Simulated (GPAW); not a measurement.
# Eigenchannels: one Ge atom in a Mo chain

The transmission of one Ge atom in a Mo chain is taken apart here into eigenchannels, independent ways through the junction (LDA in GPAW, DZP basis). They are numbered by size at each energy, so that one number can stand for different waves at different energies. The atoms stand where they were built, without relaxation. Both spins are treated alike.

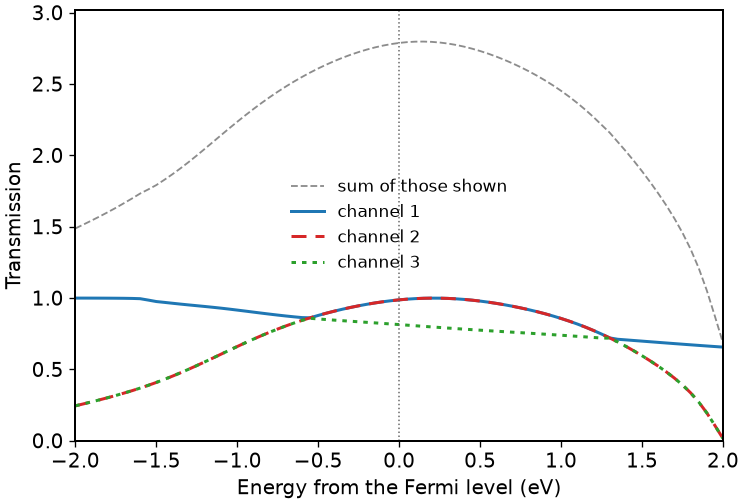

At the Fermi level channel 1, channel 2 and channel 3 pass 0.99, 0.99 and 0.81 of an electron wave for each spin. In this window channel 2 passes more than a tenth only up to 1.95 eV. The leads are straight, evenly spaced chains, which a free chain of such atoms needn't be.

Unless a measurement is named, the values are calculated.

Measured cost: 4.7 min on 1 thread of AMD EPYC 7R43 (Zen 3), shared host (GPAW, transmission, LDA, LCAO, GeMo14, 15 atoms, k-mesh 1×1×3, basis dzp, transverse mesh 1×1).
